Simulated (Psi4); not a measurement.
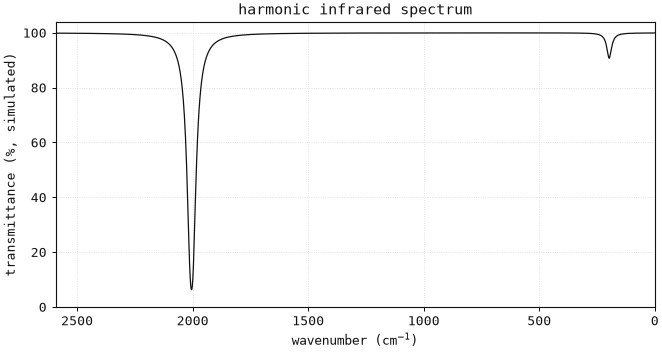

Unscaled harmonic wavenumbers and double-harmonic intensities, TPSS/6-31G(d,p) (dispersion D3(BJ)), Psi4, at a geometry relaxed at this level, isolated molecule. Modes within 2 cm⁻¹ of each other count as one line, with their intensities summed. Lorentzian lines of 24 cm⁻¹ full width. Close modes add up in the curve.

### Which molecule gives this infrared spectrum?
A. MgCl₂, SMILES [Cl][Mg][Cl], singlet
B. C₂N₂ (bisisocyanide), SMILES [C-]#[N+][N+]#[C-]

B. It has its most intense lines at 2005.1 cm⁻¹.

Caveats: double-zeta basis.

Cost: of two timed runs behind this, the shorter took 29 s of wall time and the longer 2.1 min, on one thread of Intel Xeon Platinum 8581C (Emerald Rapids) or Intel Xeon at 2.8 GHz (Skylake/Cascade Lake). Shared hosts.
